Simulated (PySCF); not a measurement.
```
atom   x (Å)   y (Å)    z (Å)
  Zn  0.0000  0.0000  -1.2198
  Br  0.0000  0.0000   0.9882
```

Theory: PBE0/pcseg-1, non-relativistic, at a bond length of 2.208 Å (PySCF 2.14.0).

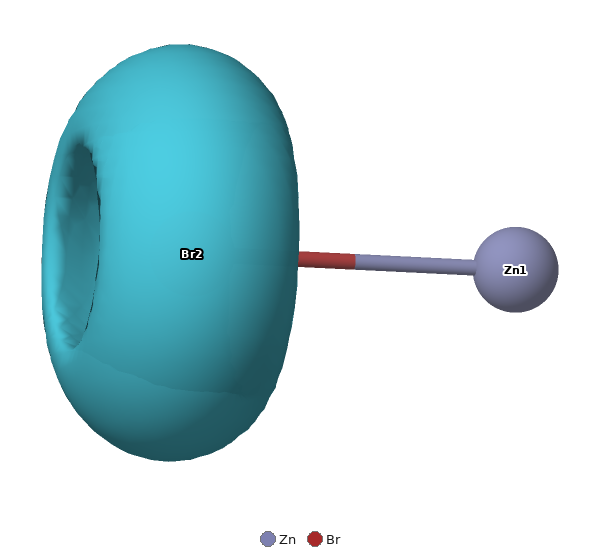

ZnBr (charge +1). Isosurface of the electron localisation function at 0.8 (cyan), seen from one side. Core shells and regions of very low density are left out.

**Where are the electrons localised?**

The surface consists of one region wrapped around Br (its valence shell).

Values along some short contacts:
Zn–Br (2.21 Å): the ELF peaks at about 0.65 in the valence shell of Br, 1.0 Å from its nucleus, and is about 0.45 at the midpoint.
